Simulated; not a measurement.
# Molecular dynamics of CH₄BFO (part 1 of 2)

- system: CH₄BFO
- method: RKS LDA/def2-SVP

One setting was made poor on purpose. It belongs to a series of runs on one base structure; here: dynamics from the start. Figures and captions count atoms from 1; the log counts them from 0 in places.

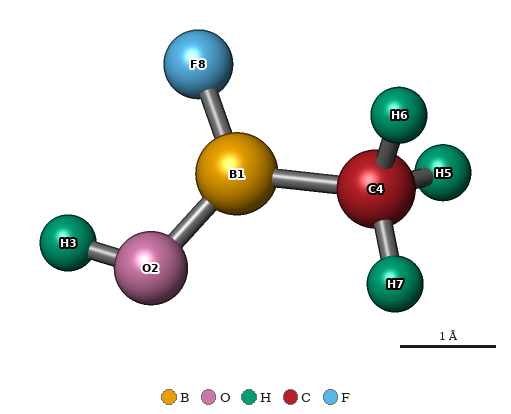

*The starting structure (ball-and-stick view, seen at a tilt; atoms are numbered from 1 in the order of the input).*

Bond lengths as drawn: B–C 1.55 Å, B–F 1.34 Å, B–O 1.35 Å, C–H 1.11 Å and H–O 0.98 Å.

### Input file
```yaml
crystal:
  periodic: [false, false, false]
  atoms:
    - { symbol: B, position_ang: [0.040297, -0.100956, 0.027478] }
    - { symbol: O, position_ang: [-0.02602, 0.128428, 1.35442] }
    - { symbol: H, position_ang: [-0.93524, 0.012223, 1.695305] }
    - { symbol: C, position_ang: [1.370463, 0.0118, -0.764449] }
    - { symbol: H, position_ang: [1.601258, -0.954716, -1.263941] }
    - { symbol: H, position_ang: [1.267424, 0.759645, -1.581072] }
    - { symbol: H, position_ang: [2.227107, 0.297011, -0.123029] }
    - { symbol: F, position_ang: [-1.092788, -0.434934, -0.603412] }
basis:
  gaussian: { orbitals: def2-SVP }
hamiltonian:
  xc: lda
md:
  timestep: 0.25
  n_steps: 150
  ensemble: nvt_langevin
  temperature: 100.0
  initial_velocities: maxwell_boltzmann
  seed: 550026
  friction: 0.5
```

Run as:
```bash
dft run input.yaml --threads 1 --pin off --max-ram 2048MiB --backend cpu --events-out ev --progress --plain --runs-dir out
```

### What the program printed
```
Engine: dft, x86_64-unknown-linux-gnu
Functional definition: SPW92
  exchange = slater_x
  correlation = pw_c
835 factors; their error is unknown
mean field evaluation 1: about -6480.8052 eV, gradient 7.0e1 eV
mean field evaluation 2: about -6462.2656 eV, gradient 1.2e2 eV
mean field evaluation 4: about -6490.9399 eV, gradient 6.0e0 eV
mean field evaluation 8: about -6491.0033 eV, gradient 1.1e-1 eV
mean field evaluation 16: about -6490.9739 eV, gradient 1.9e-5 eV
mean field -6490.97386013 eV, -238.5388896195 hartree, gradient 1.9e-5 eV, S^2 0.000000; 0 other end points of the search recorded, 0 dependent functions left out
the calculation of the forces begins
reference -6490.97388716 eV, -238.5388906131 hartree; 16, 16 occupied and 60, 60 virtual orbitals, 835 factors
md step     0: t =     0.00 fs  T =    87.5 K  F+E_penalty+E_count = -6490.97386013 eV  E_kin = 0.090482 eV  (25 SCF iters)
these checks for a lower state are left out or cut short: starts, cluster_reference, orbital_swaps, neighbouring_geometries, increment
835 factors; their error is unknown
mean field -6490.97343722 eV, -238.5388740780 hartree, gradient 1.2e-5 eV, S^2 0.000000; 0 other end points of the search recorded, 0 dependent functions left out
the calculation of the forces begins
reference -6490.97346424 eV, -238.5388750712 hartree; 16, 16 occupied and 60, 60 virtual orbitals, 835 factors
md step     1: t =     0.25 fs  T =    65.8 K  F+E_penalty+E_count = -6490.97343722 eV  E_kin = 0.068014 eV  (29 SCF iters)
[... from here on the SCF iterations and repeated set-up lines of each step are left out, up to the last step ...]
md step     2: t =     0.50 fs  T =    71.2 K  F+E_penalty+E_count = -6490.97221752 eV  E_kin = 0.073588 eV  (28 SCF iters)
md step     3: t =     0.75 fs  T =    82.6 K  F+E_penalty+E_count = -6490.97077931 eV  E_kin = 0.085436 eV  (21 SCF iters)
md step     4: t =     1.00 fs  T =   100.6 K  F+E_penalty+E_count = -6490.96970106 eV  E_kin = 0.103993 eV  (22 SCF iters)
md step     5: t =     1.25 fs  T =   126.1 K  F+E_penalty+E_count = -6490.96846407 eV  E_kin = 0.130395 eV  (28 SCF iters)
md step     6: t =     1.50 fs  T =   117.1 K  F+E_penalty+E_count = -6490.96637492 eV  E_kin = 0.121056 eV  (28 SCF iters)
md step     7: t =     1.75 fs  T =    82.7 K  F+E_penalty+E_count = -6490.96355124 eV  E_kin = 0.085492 eV  (28 SCF iters)
md step     8: t =     2.00 fs  T =    94.7 K  F+E_penalty+E_count = -6490.96004123 eV  E_kin = 0.097906 eV  (28 SCF iters)
md step     9: t =     2.25 fs  T =    64.7 K  F+E_penalty+E_count = -6490.95665955 eV  E_kin = 0.066953 eV  (21 SCF iters)
md step    10: t =     2.50 fs  T =    70.5 K  F+E_penalty+E_count = -6490.95268342 eV  E_kin = 0.072891 eV  (22 SCF iters)
md step    11: t =     2.75 fs  T =   103.9 K  F+E_penalty+E_count = -6490.94683559 eV  E_kin = 0.107402 eV  (29 SCF iters)
md step    12: t =     3.00 fs  T =    71.3 K  F+E_penalty+E_count = -6490.94148488 eV  E_kin = 0.073742 eV  (22 SCF iters)
md step    13: t =     3.25 fs  T =    77.3 K  F+E_penalty+E_count = -6490.93716969 eV  E_kin = 0.079934 eV  (22 SCF iters)
md step    14: t =     3.50 fs  T =    87.1 K  F+E_penalty+E_count = -6490.93283021 eV  E_kin = 0.090089 eV  (22 SCF iters)
md step    15: t =     3.75 fs  T =   101.2 K  F+E_penalty+E_count = -6490.92898303 eV  E_kin = 0.104660 eV  (22 SCF iters)
md step    16: t =     4.00 fs  T =   100.4 K  F+E_penalty+E_count = -6490.92433814 eV  E_kin = 0.103865 eV  (22 SCF iters)
md step    17: t =     4.25 fs  T =   108.0 K  F+E_penalty+E_count = -6490.91846733 eV  E_kin = 0.111701 eV  (29 SCF iters)
md step    18: t =     4.50 fs  T =    80.4 K  F+E_penalty+E_count = -6490.91323118 eV  E_kin = 0.083114 eV  (22 SCF iters)
md step    19: t =     4.75 fs  T =    91.4 K  F+E_penalty+E_count = -6490.90940640 eV  E_kin = 0.094483 eV  (21 SCF iters)
md step    20: t =     5.00 fs  T =    92.1 K  F+E_penalty+E_count = -6490.90783822 eV  E_kin = 0.095198 eV  (26 SCF iters)
md step    21: t =     5.25 fs  T =    89.2 K  F+E_penalty+E_count = -6490.90914250 eV  E_kin = 0.092206 eV  (22 SCF iters)
md step    22: t =     5.50 fs  T =    83.1 K  F+E_penalty+E_count = -6490.91167345 eV  E_kin = 0.085904 eV  (29 SCF iters)
md step    23: t =     5.75 fs  T =    68.6 K  F+E_penalty+E_count = -6490.91335817 eV  E_kin = 0.070917 eV  (28 SCF iters)
md step    24: t =     6.00 fs  T =    67.9 K  F+E_penalty+E_count = -6490.91507086 eV  E_kin = 0.070234 eV  (22 SCF iters)
md step    25: t =     6.25 fs  T =    31.2 K  F+E_penalty+E_count = -6490.91683052 eV  E_kin = 0.032240 eV  (22 SCF iters)
md step    26: t =     6.50 fs  T =    56.2 K  F+E_penalty+E_count = -6490.91887915 eV  E_kin = 0.058070 eV  (22 SCF iters)
md step    27: t =     6.75 fs  T =    67.5 K  F+E_penalty+E_count = -6490.92051061 eV  E_kin = 0.069792 eV  (21 SCF iters)
md step    28: t =     7.00 fs  T =    52.0 K  F+E_penalty+E_count = -6490.92128533 eV  E_kin = 0.053763 eV  (22 SCF iters)
md step    29: t =     7.25 fs  T =    51.0 K  F+E_penalty+E_count = -6490.92108014 eV  E_kin = 0.052789 eV  (22 SCF iters)
md step    30: t =     7.50 fs  T =    60.5 K  F+E_penalty+E_count = -6490.92061259 eV  E_kin = 0.062597 eV  (22 SCF iters)
md step    31: t =     7.75 fs  T =    77.6 K  F+E_penalty+E_count = -6490.92039401 eV  E_kin = 0.080226 eV  (22 SCF iters)
md step    32: t =     8.00 fs  T =    97.5 K  F+E_penalty+E_count = -6490.92112162 eV  E_kin = 0.100820 eV  (22 SCF iters)
md step    33: t =     8.25 fs  T =    90.5 K  F+E_penalty+E_count = -6490.92283248 eV  E_kin = 0.093583 eV  (22 SCF iters)
md step    34: t =     8.50 fs  T =    95.5 K  F+E_penalty+E_count = -6490.92351154 eV  E_kin = 0.098805 eV  (21 SCF iters)
md step    35: t =     8.75 fs  T =   103.6 K  F+E_penalty+E_count = -6490.92246350 eV  E_kin = 0.107094 eV  (29 SCF iters)
md step    36: t =     9.00 fs  T =    94.7 K  F+E_penalty+E_count = -6490.91979719 eV  E_kin = 0.097883 eV  (29 SCF iters)
md step    37: t =     9.25 fs  T =   105.1 K  F+E_penalty+E_count = -6490.91667544 eV  E_kin = 0.108657 eV  (29 SCF iters)
md step    38: t =     9.50 fs  T =   116.5 K  F+E_penalty+E_count = -6490.91376263 eV  E_kin = 0.120508 eV  (29 SCF iters)
md step    39: t =     9.75 fs  T =   111.8 K  F+E_penalty+E_count = -6490.91210134 eV  E_kin = 0.115647 eV  (28 SCF iters)
md step    40: t =    10.00 fs  T =   104.9 K  F+E_penalty+E_count = -6490.91163694 eV  E_kin = 0.108483 eV  (22 SCF iters)
md step    41: t =    10.25 fs  T =   128.1 K  F+E_penalty+E_count = -6490.91093946 eV  E_kin = 0.132453 eV  (28 SCF iters)
md step    42: t =    10.50 fs  T =   108.3 K  F+E_penalty+E_count = -6490.90957146 eV  E_kin = 0.111941 eV  (26 SCF iters)
md step    43: t =    10.75 fs  T =   109.3 K  F+E_penalty+E_count = -6490.90749256 eV  E_kin = 0.113025 eV  (28 SCF iters)
md step    44: t =    11.00 fs  T =   107.7 K  F+E_penalty+E_count = -6490.90528657 eV  E_kin = 0.111325 eV  (28 SCF iters)
md step    45: t =    11.25 fs  T =   111.2 K  F+E_penalty+E_count = -6490.90372909 eV  E_kin = 0.114973 eV  (22 SCF iters)
md step    46: t =    11.50 fs  T =    81.7 K  F+E_penalty+E_count = -6490.90296282 eV  E_kin = 0.084503 eV  (22 SCF iters)
md step    47: t =    11.75 fs  T =   103.2 K  F+E_penalty+E_count = -6490.90165346 eV  E_kin = 0.106711 eV  (29 SCF iters)
md step    48: t =    12.00 fs  T =   105.1 K  F+E_penalty+E_count = -6490.90045634 eV  E_kin = 0.108637 eV  (28 SCF iters)
md step    49: t =    12.25 fs  T =    92.1 K  F+E_penalty+E_count = -6490.90151420 eV  E_kin = 0.095272 eV  (28 SCF iters)
md step    50: t =    12.50 fs  T =    82.6 K  F+E_penalty+E_count = -6490.90428908 eV  E_kin = 0.085385 eV  (28 SCF iters)
md step    51: t =    12.75 fs  T =   113.6 K  F+E_penalty+E_count = -6490.90845761 eV  E_kin = 0.117468 eV  (29 SCF iters)
md step    52: t =    13.00 fs  T =   104.3 K  F+E_penalty+E_count = -6490.91396880 eV  E_kin = 0.107804 eV  (28 SCF iters)
md step    53: t =    13.25 fs  T =   109.5 K  F+E_penalty+E_count = -6490.92083254 eV  E_kin = 0.113279 eV  (29 SCF iters)
md step    54: t =    13.50 fs  T =    96.2 K  F+E_penalty+E_count = -6490.92781259 eV  E_kin = 0.099487 eV  (29 SCF iters)
md step    55: t =    13.75 fs  T =   120.1 K  F+E_penalty+E_count = -6490.93307761 eV  E_kin = 0.124161 eV  (29 SCF iters)
md step    56: t =    14.00 fs  T =    95.5 K  F+E_penalty+E_count = -6490.93681260 eV  E_kin = 0.098790 eV  (29 SCF iters)
md step    57: t =    14.25 fs  T =   123.7 K  F+E_penalty+E_count = -6490.93921285 eV  E_kin = 0.127956 eV  (29 SCF iters)
md step    58: t =    14.50 fs  T =   109.8 K  F+E_penalty+E_count = -6490.94005705 eV  E_kin = 0.113563 eV  (29 SCF iters)
md step    59: t =    14.75 fs  T =   110.7 K  F+E_penalty+E_count = -6490.93972651 eV  E_kin = 0.114508 eV  (21 SCF iters)
md step    60: t =    15.00 fs  T =   149.7 K  F+E_penalty+E_count = -6490.93875623 eV  E_kin = 0.154833 eV  (29 SCF iters)
md step    61: t =    15.25 fs  T =   139.4 K  F+E_penalty+E_count = -6490.93705777 eV  E_kin = 0.144167 eV  (26 SCF iters)
md step    62: t =    15.50 fs  T =   123.0 K  F+E_penalty+E_count = -6490.93476302 eV  E_kin = 0.127171 eV  (28 SCF iters)
md step    63: t =    15.75 fs  T =   102.7 K  F+E_penalty+E_count = -6490.93213481 eV  E_kin = 0.106154 eV  (29 SCF iters)
md step    64: t =    16.00 fs  T =    71.9 K  F+E_penalty+E_count = -6490.92972348 eV  E_kin = 0.074321 eV  (22 SCF iters)
md step    65: t =    16.25 fs  T =    68.5 K  F+E_penalty+E_count = -6490.92689947 eV  E_kin = 0.070856 eV  (22 SCF iters)
md step    66: t =    16.50 fs  T =    56.7 K  F+E_penalty+E_count = -6490.92377034 eV  E_kin = 0.058670 eV  (22 SCF iters)
md step    67: t =    16.75 fs  T =    75.1 K  F+E_penalty+E_count = -6490.92308597 eV  E_kin = 0.077696 eV  (22 SCF iters)
md step    68: t =    17.00 fs  T =    67.7 K  F+E_penalty+E_count = -6490.92357124 eV  E_kin = 0.070009 eV  (22 SCF iters)
md step    69: t =    17.25 fs  T =    93.8 K  F+E_penalty+E_count = -6490.92371584 eV  E_kin = 0.096980 eV  (22 SCF iters)
md step    70: t =    17.50 fs  T =   101.2 K  F+E_penalty+E_count = -6490.92438371 eV  E_kin = 0.104624 eV  (29 SCF iters)
md step    71: t =    17.75 fs  T =   121.1 K  F+E_penalty+E_count = -6490.92569008 eV  E_kin = 0.125190 eV  (29 SCF iters)
md step    72: t =    18.00 fs  T =   129.9 K  F+E_penalty+E_count = -6490.92777868 eV  E_kin = 0.134282 eV  (22 SCF iters)
md step    73: t =    18.25 fs  T =   116.1 K  F+E_penalty+E_count = -6490.93005625 eV  E_kin = 0.120090 eV  (29 SCF iters)
md step    74: t =    18.50 fs  T =   135.2 K  F+E_penalty+E_count = -6490.93209341 eV  E_kin = 0.139757 eV  (28 SCF iters)
md step    75: t =    18.75 fs  T =   114.0 K  F+E_penalty+E_count = -6490.93245365 eV  E_kin = 0.117898 eV  (28 SCF iters)
md step    76: t =    19.00 fs  T =    89.9 K  F+E_penalty+E_count = -6490.93153669 eV  E_kin = 0.092961 eV  (29 SCF iters)
md step    77: t =    19.25 fs  T =    88.3 K  F+E_penalty+E_count = -6490.93051956 eV  E_kin = 0.091288 eV  (22 SCF iters)
md step    78: t =    19.50 fs  T =    68.6 K  F+E_penalty+E_count = -6490.92923157 eV  E_kin = 0.070940 eV  (23 SCF iters)
md step    79: t =    19.75 fs  T =    58.4 K  F+E_penalty+E_count = -6490.92819993 eV  E_kin = 0.060394 eV  (22 SCF iters)
md step    80: t =    20.00 fs  T =    59.7 K  F+E_penalty+E_count = -6490.92802303 eV  E_kin = 0.061725 eV  (22 SCF iters)
md step    81: t =    20.25 fs  T =    75.3 K  F+E_penalty+E_count = -6490.92873941 eV  E_kin = 0.077908 eV  (21 SCF iters)
md step    82: t =    20.50 fs  T =    52.9 K  F+E_penalty+E_count = -6490.92902960 eV  E_kin = 0.054751 eV  (22 SCF iters)
md step    83: t =    20.75 fs  T =    55.7 K  F+E_penalty+E_count = -6490.92800498 eV  E_kin = 0.057616 eV  (26 SCF iters)
md step    84: t =    21.00 fs  T =    95.0 K  F+E_penalty+E_count = -6490.92631181 eV  E_kin = 0.098219 eV  (21 SCF iters)
md step    85: t =    21.25 fs  T =    86.6 K  F+E_penalty+E_count = -6490.92395746 eV  E_kin = 0.089569 eV  (22 SCF iters)
md step    86: t =    21.50 fs  T =    71.2 K  F+E_penalty+E_count = -6490.92135451 eV  E_kin = 0.073622 eV  (22 SCF iters)
md step    87: t =    21.75 fs  T =   102.4 K  F+E_penalty+E_count = -6490.91879878 eV  E_kin = 0.105934 eV  (22 SCF iters)
md step    88: t =    22.00 fs  T =    77.5 K  F+E_penalty+E_count = -6490.91633315 eV  E_kin = 0.080175 eV  (29 SCF iters)
md step    89: t =    22.25 fs  T =    71.9 K  F+E_penalty+E_count = -6490.91476245 eV  E_kin = 0.074308 eV  (22 SCF iters)
md step    90: t =    22.50 fs  T =    61.7 K  F+E_penalty+E_count = -6490.91443976 eV  E_kin = 0.063761 eV  (22 SCF iters)
md step    91: t =    22.75 fs  T =    66.2 K  F+E_penalty+E_count = -6490.91675671 eV  E_kin = 0.068445 eV  (22 SCF iters)
md step    92: t =    23.00 fs  T =    58.1 K  F+E_penalty+E_count = -6490.91999344 eV  E_kin = 0.060068 eV  (29 SCF iters)
md step    93: t =    23.25 fs  T =    59.2 K  F+E_penalty+E_count = -6490.92241210 eV  E_kin = 0.061208 eV  (29 SCF iters)
md step    94: t =    23.50 fs  T =    81.0 K  F+E_penalty+E_count = -6490.92438392 eV  E_kin = 0.083729 eV  (28 SCF iters)
md step    95: t =    23.75 fs  T =    92.2 K  F+E_penalty+E_count = -6490.92553709 eV  E_kin = 0.095392 eV  (29 SCF iters)
md step    96: t =    24.00 fs  T =   139.9 K  F+E_penalty+E_count = -6490.92706980 eV  E_kin = 0.144711 eV  (29 SCF iters)
md step    97: t =    24.25 fs  T =   155.4 K  F+E_penalty+E_count = -6490.92882703 eV  E_kin = 0.160740 eV  (28 SCF iters)
md step    98: t =    24.50 fs  T =   105.5 K  F+E_penalty+E_count = -6490.92933251 eV  E_kin = 0.109045 eV  (28 SCF iters)
md step    99: t =    24.75 fs  T =   121.0 K  F+E_penalty+E_count = -6490.93003636 eV  E_kin = 0.125119 eV  (28 SCF iters)
md step   100: t =    25.00 fs  T =   128.3 K  F+E_penalty+E_count = -6490.93028549 eV  E_kin = 0.132634 eV  (28 SCF iters)
md step   101: t =    25.25 fs  T =   129.9 K  F+E_penalty+E_count = -6490.92963392 eV  E_kin = 0.134286 eV  (28 SCF iters)
md step   102: t =    25.50 fs  T =   108.2 K  F+E_penalty+E_count = -6490.92866422 eV  E_kin = 0.111879 eV  (29 SCF iters)
md step   103: t =    25.75 fs  T =    92.5 K  F+E_penalty+E_count = -6490.92795418 eV  E_kin = 0.095619 eV  (22 SCF iters)
md step   104: t =    26.00 fs  T =    78.2 K  F+E_penalty+E_count = -6490.92757073 eV  E_kin = 0.080889 eV  (26 SCF iters)
md step   105: t =    26.25 fs  T =    92.5 K  F+E_penalty+E_count = -6490.92617667 eV  E_kin = 0.095645 eV  (22 SCF iters)
md step   106: t =    26.50 fs  T =    79.3 K  F+E_penalty+E_count = -6490.92332937 eV  E_kin = 0.081998 eV  (29 SCF iters)
md step   107: t =    26.75 fs  T =   106.9 K  F+E_penalty+E_count = -6490.91917290 eV  E_kin = 0.110554 eV  (28 SCF iters)
md step   108: t =    27.00 fs  T =    87.5 K  F+E_penalty+E_count = -6490.91553627 eV  E_kin = 0.090527 eV  (22 SCF iters)
md step   109: t =    27.25 fs  T =    92.3 K  F+E_penalty+E_count = -6490.91383110 eV  E_kin = 0.095460 eV  (22 SCF iters)
md step   110: t =    27.50 fs  T =   104.4 K  F+E_penalty+E_count = -6490.91319729 eV  E_kin = 0.107981 eV  (22 SCF iters)
md step   111: t =    27.75 fs  T =    94.2 K  F+E_penalty+E_count = -6490.91284942 eV  E_kin = 0.097361 eV  (22 SCF iters)
md step   112: t =    28.00 fs  T =    91.6 K  F+E_penalty+E_count = -6490.91323265 eV  E_kin = 0.094684 eV  (22 SCF iters)
md step   113: t =    28.25 fs  T =    95.8 K  F+E_penalty+E_count = -6490.91345229 eV  E_kin = 0.099075 eV  (29 SCF iters)
md step   114: t =    28.50 fs  T =    88.7 K  F+E_penalty+E_count = -6490.91351122 eV  E_kin = 0.091691 eV  (29 SCF iters)
md step   115: t =    28.75 fs  T =    90.9 K  F+E_penalty+E_count = -6490.91361659 eV  E_kin = 0.094013 eV  (29 SCF iters)
md step   116: t =    29.00 fs  T =   108.1 K  F+E_penalty+E_count = -6490.91231678 eV  E_kin = 0.111753 eV  (29 SCF iters)
md step   117: t =    29.25 fs  T =    94.9 K  F+E_penalty+E_count = -6490.90954442 eV  E_kin = 0.098120 eV  (29 SCF iters)
md step   118: t =    29.50 fs  T =    98.9 K  F+E_penalty+E_count = -6490.90626501 eV  E_kin = 0.102277 eV  (29 SCF iters)
md step   119: t =    29.75 fs  T =    91.3 K  F+E_penalty+E_count = -6490.90290061 eV  E_kin = 0.094430 eV  (29 SCF iters)
md step   120: t =    30.00 fs  T =    80.4 K  F+E_penalty+E_count = -6490.89903555 eV  E_kin = 0.083092 eV  (29 SCF iters)
md step   121: t =    30.25 fs  T =    64.3 K  F+E_penalty+E_count = -6490.89511985 eV  E_kin = 0.066505 eV  (28 SCF iters)
md step   122: t =    30.50 fs  T =    68.4 K  F+E_penalty+E_count = -6490.89300470 eV  E_kin = 0.070692 eV  (22 SCF iters)
md step   123: t =    30.75 fs  T =    63.6 K  F+E_penalty+E_count = -6490.89387423 eV  E_kin = 0.065808 eV  (22 SCF iters)
md step   124: t =    31.00 fs  T =    71.6 K  F+E_penalty+E_count = -6490.89817675 eV  E_kin = 0.073993 eV  (22 SCF iters)
md step   125: t =    31.25 fs  T =    95.9 K  F+E_penalty+E_count = -6490.90333619 eV  E_kin = 0.099165 eV  (26 SCF iters)
md step   126: t =    31.50 fs  T =    84.5 K  F+E_penalty+E_count = -6490.90707203 eV  E_kin = 0.087409 eV  (28 SCF iters)
md step   127: t =    31.75 fs  T =   135.8 K  F+E_penalty+E_count = -6490.91151385 eV  E_kin = 0.140471 eV  (29 SCF iters)
md step   128: t =    32.00 fs  T =   128.7 K  F+E_penalty+E_count = -6490.91517234 eV  E_kin = 0.133100 eV  (28 SCF iters)
md step   129: t =    32.25 fs  T =   125.6 K  F+E_penalty+E_count = -6490.91440455 eV  E_kin = 0.129858 eV  (28 SCF iters)
md step   130: t =    32.50 fs  T =   134.6 K  F+E_penalty+E_count = -6490.91223010 eV  E_kin = 0.139173 eV  (28 SCF iters)
md step   131: t =    32.75 fs  T =   140.6 K  F+E_penalty+E_count = -6490.91053557 eV  E_kin = 0.145432 eV  (29 SCF iters)
md step   132: t =    33.00 fs  T =   148.5 K  F+E_penalty+E_count = -6490.90814215 eV  E_kin = 0.153558 eV  (29 SCF iters)
md step   133: t =    33.25 fs  T =   116.7 K  F+E_penalty+E_count = -6490.90523314 eV  E_kin = 0.120671 eV  (29 SCF iters)
md step   134: t =    33.50 fs  T =    93.9 K  F+E_penalty+E_count = -6490.90489149 eV  E_kin = 0.097138 eV  (29 SCF iters)
md step   135: t =    33.75 fs  T =   108.0 K  F+E_penalty+E_count = -6490.90734187 eV  E_kin = 0.111673 eV  (29 SCF iters)
md step   136: t =    34.00 fs  T =   123.7 K  F+E_penalty+E_count = -6490.91022254 eV  E_kin = 0.127935 eV  (29 SCF iters)
md step   137: t =    34.25 fs  T =   102.6 K  F+E_penalty+E_count = -6490.91232776 eV  E_kin = 0.106141 eV  (29 SCF iters)
md step   138: t =    34.50 fs  T =   115.2 K  F+E_penalty+E_count = -6490.91558904 eV  E_kin = 0.119174 eV  (29 SCF iters)
md step   139: t =    34.75 fs  T =    97.6 K  F+E_penalty+E_count = -6490.92027061 eV  E_kin = 0.100944 eV  (29 SCF iters)
md step   140: t =    35.00 fs  T =   103.4 K  F+E_penalty+E_count = -6490.92351025 eV  E_kin = 0.106930 eV  (29 SCF iters)
md step   141: t =    35.25 fs  T =    99.7 K  F+E_penalty+E_count = -6490.92548514 eV  E_kin = 0.103100 eV  (22 SCF iters)
md step   142: t =    35.50 fs  T =    84.0 K  F+E_penalty+E_count = -6490.92751413 eV  E_kin = 0.086830 eV  (22 SCF iters)
md step   143: t =    35.75 fs  T =    71.2 K  F+E_penalty+E_count = -6490.92937907 eV  E_kin = 0.073607 eV  (22 SCF iters)
md step   144: t =    36.00 fs  T =    80.6 K  F+E_penalty+E_count = -6490.93035689 eV  E_kin = 0.083391 eV  (22 SCF iters)
md step   145: t =    36.25 fs  T =   109.7 K  F+E_penalty+E_count = -6490.93166111 eV  E_kin = 0.113465 eV  (26 SCF iters)
md step   146: t =    36.50 fs  T =    85.6 K  F+E_penalty+E_count = -6490.93373333 eV  E_kin = 0.088493 eV  (22 SCF iters)
md step   147: t =    36.75 fs  T =    69.8 K  F+E_penalty+E_count = -6490.93582983 eV  E_kin = 0.072202 eV  (22 SCF iters)
md step   148: t =    37.00 fs  T =    55.0 K  F+E_penalty+E_count = -6490.93722380 eV  E_kin = 0.056898 eV  (22 SCF iters)
md step   149: t =    37.25 fs  T =    61.8 K  F+E_penalty+E_count = -6490.93751386 eV  E_kin = 0.063894 eV  (22 SCF iters)
these checks for a lower state are left out or cut short: starts, cluster_reference, orbital_swaps, neighbouring_geometries, increment
835 factors; their error is unknown
mean field -6490.93713268 eV, -238.5375399109 hartree, gradient 1.6e-5 eV, S^2 0.000000; 0 other end points of the search recorded, 0 dependent functions left out
the calculation of the forces begins
reference -6490.93715978 eV, -238.5375409065 hartree; 16, 16 occupied and 60, 60 virtual orbitals, 835 factors
835 factors; their error is unknown
mean field -6490.93713268 eV, -238.5375399109 hartree, gradient 1.6e-5 eV, S^2 0.000000; 1 other end points of the search recorded, 0 dependent functions left out
the calculation of the forces begins
reference -6490.93715978 eV, -238.5375409065 hartree; 16, 16 occupied and 60, 60 virtual orbitals, 835 factors
md step   150: t =    37.50 fs  T =    47.7 K  F+E_penalty+E_count = -6490.93713268 eV  E_kin = 0.049287 eV  (26 SCF iters)
```

Time and hardware: the LDA/def2-SVP dynamics run behind this (8 atoms in its input) took 93 s of wall time on one thread of Intel Xeon 6975P-C (Granite Rapids), with a peak memory of 0.14 GiB. The host was shared, and the program was a development build.
